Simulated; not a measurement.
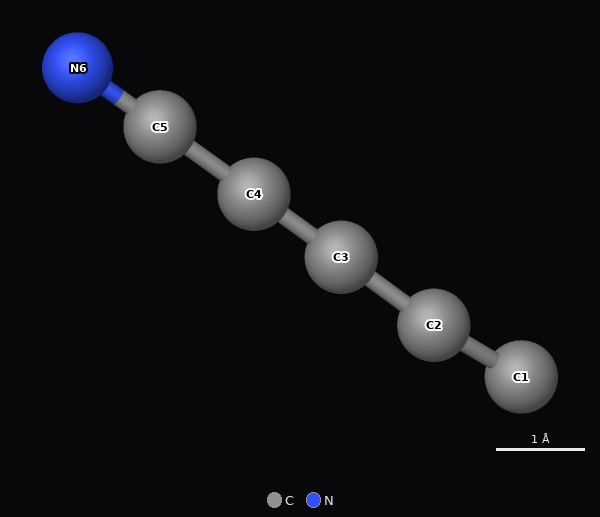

The structure of the first run (ball-and-stick view, seen at an oblique angle; atoms are numbered from 1 in the order of the input). Bond lengths as drawn: C–C 1.26 to 1.35 Å and C–N 1.19 Å.

**What a change does: geometry relaxation on C5N**

System: C5N, multiplicity 2, SMILES [C]#CC#CC#N.
Method of the first run: UKS r2SCAN-D4/def2-TZVPP.

Text and figures count atoms from 1; the logs count them from 0 in places.

## Input file, the first run
```yaml
crystal:
  periodic: [false, false, false]
  atoms:
    - { symbol: C, position_ang: [0.08785732, 0.11112229, -3.21463969] }
    - { symbol: C, position_ang: [-0.08223865, -0.10401574, -1.95511165] }
    - { symbol: C, position_ang: [-0.03492505, -0.04417336, -0.62279223] }
    - { symbol: C, position_ang: [-0.00855108, -0.01081549, 0.63291038] }
    - { symbol: C, position_ang: [0.0104666, 0.01323821, 1.98661513] }
    - { symbol: "N", position_ang: [0.02739085, 0.03464407, 3.17301807] }
magnetization:
  spin_polarized: true
  initial_magnetization: 1
basis:
  gaussian: { orbitals: def2-TZVPP }
hamiltonian:
  xc: r2scan
  dispersion: d4
relax:
  f_tol: 0.002
  max_steps: 150
```

Command:
```bash
dft run input.yaml --threads 4 --pin off --max-ram 10240MiB --backend cpu --events-out ev --progress --plain --runs-dir out
```

Hardware: 4 threads of Intel Xeon @ 2.50GHz (Skylake/Cascade Lake), 96 GiB of memory available, shared host.

## Output, shortened to warnings, some set-up lines, iterations and results (the first run)
```
[...]
mean field evaluation 1: about -6660.2503 eV, gradient 3.5e1 eV
mean field evaluation 2: about -6653.0314 eV, gradient 5.0e1 eV
mean field evaluation 4: about -6663.6234 eV, gradient 1.9e1 eV
mean field evaluation 8: about -6665.8897 eV, gradient 1.0e0 eV
mean field evaluation 16: about -6665.8946 eV, gradient 4.8e-2 eV
[... 12 lines ...]
relax step   7: F+E_penalty+E_count = -6665.97665724 eV  Δ(F+E_penalty+E_count) = -4.221e-6 eV  max|allowed force component| = 3.546e-3 eV/Å  Δτ_max = 0.0011 Å  (80 SCF …
relax step   8: F+E_penalty+E_count = -6665.97665758 eV  Δ(F+E_penalty+E_count) = -3.389e-7 eV  max|allowed force component| = 4.027e-4 eV/Å  Δτ_max = 0.0002 Å  (78 SCF …
mean field evaluation 224: about -6665.9447 eV, gradient 2.5e-5 eV
mean field evaluation 256: about -6665.9447 eV, gradient 1.5e-4 eV
mean field evaluation 288: about -6665.8563 eV, gradient 8.3e-1 eV
mean field -6665.94468802 eV, -244.9689489453 hartree, gradient 7.0e-6 eV, S^2 0.807306; 8 other end points of the search recorded, 0 dependent functions left out
the calculation of the forces begins
reference -6665.94470017 eV, -244.9689493916 hartree; 19, 18 occupied and 167, 168 virtual orbitals, 1055 factors
Total energy: -6665.97666972 eV, -244.9701242511 hartree
Atom 0 at     0.090129     0.113996    -3.176159 Å, force     0.000078     0.000098    -0.000011 eV/Å
Atom 1 at    -0.081364    -0.102909    -1.928347 Å, force    -0.000272    -0.000344    -0.000001 eV/Å
Atom 2 at    -0.036489    -0.046151    -0.613756 Å, force     0.000260     0.000329     0.000276 eV/Å
Atom 3 at    -0.013413    -0.016965     0.623669 Å, force    -0.000015    -0.000019    -0.000403 eV/Å
Atom 4 at     0.010232     0.012941     1.962826 Å, force    -0.000040    -0.000050     0.000022 eV/Å
Atom 5 at     0.030905     0.039089     3.131767 Å, force    -0.000011    -0.000013     0.000117 eV/Å
Dipole moment:    -0.077317    -0.097791    -0.033274 e Å
```

For the second run the input was changed thus:
```diff
-  xc: r2scan
+  xc: { name: B3LYP }
```

Predict how the results change.

The total energies belong to different methods, so their difference says nothing on which is more stable or more accurate. The functional changes from r2SCAN to B3LYP.

## Output, shortened to warnings, some set-up lines, iterations and results (the second run)
```
[...]
mean field evaluation 1: about -6664.8085 eV, gradient 3.3e1 eV
mean field evaluation 2: about -6661.9348 eV, gradient 4.2e1 eV
mean field evaluation 4: about -6669.6748 eV, gradient 3.4e0 eV
mean field evaluation 8: about -6669.7412 eV, gradient 2.3e-1 eV
mean field evaluation 16: about -6669.7576 eV, gradient 1.4e-2 eV
[... 16 lines ...]
mean field evaluation 224: about -6669.8126 eV, gradient 3.4e-1 eV
relax step  11: F+E_penalty+E_count = -6670.03206185 eV  Δ(F+E_penalty+E_count) = -2.802e-7 eV  max|allowed force component| = 9.341e-4 eV/Å  Δτ_max = 0.0004 Å  (77 SCF …
mean field evaluation 256: about -6669.8150 eV, gradient 1.5e-1 eV
mean field evaluation 288: about -6669.8142 eV, gradient 1.5e-1 eV
mean field evaluation 320: about -6669.8270 eV, gradient 1.1e-2 eV
mean field -6669.82736321 eV, -245.1116346264 hartree, gradient 8.0e-6 eV, S^2 0.780057; 7 other end points of the search recorded, 0 dependent functions left out
the calculation of the forces begins
reference -6669.82761605 eV, -245.1116439182 hartree; 19, 18 occupied and 167, 168 virtual orbitals, 1055 factors
Total energy: -6670.03231470 eV, -245.1191664548 hartree
Atom 0 at     0.046332     0.058600    -3.198891 Å, force    -0.000063    -0.000079     0.000642 eV/Å
Atom 1 at    -0.040710    -0.051491    -1.923399 Å, force    -0.000015    -0.000018    -0.000934 eV/Å
Atom 2 at    -0.019535    -0.024708    -0.609269 Å, force     0.000079     0.000100     0.000231 eV/Å
Atom 3 at    -0.007377    -0.009331     0.625646 Å, force    -0.000024    -0.000030     0.000050 eV/Å
Atom 4 at     0.005181     0.006553     1.971377 Å, force     0.000143     0.000181    -0.000352 eV/Å
Atom 5 at     0.016110     0.020377     3.134536 Å, force    -0.000121    -0.000154     0.000362 eV/Å
Dipole moment:    -0.044226    -0.055937     0.120824 e Å
```

## The two runs side by side

| quantity | the first run | the second run |
| --- | --- | --- |
| outcome | converged | converged |
| total energy (hartree) | −244.970124 | −245.119166 |
| ⟨S²⟩ | 0.807 | 0.780 |
| largest force (eV/Å) | 0.001 | 0.001 |
| basis functions | 186 | 186 |
| wall time (shared host) | 1.9 min | 2.3 min |
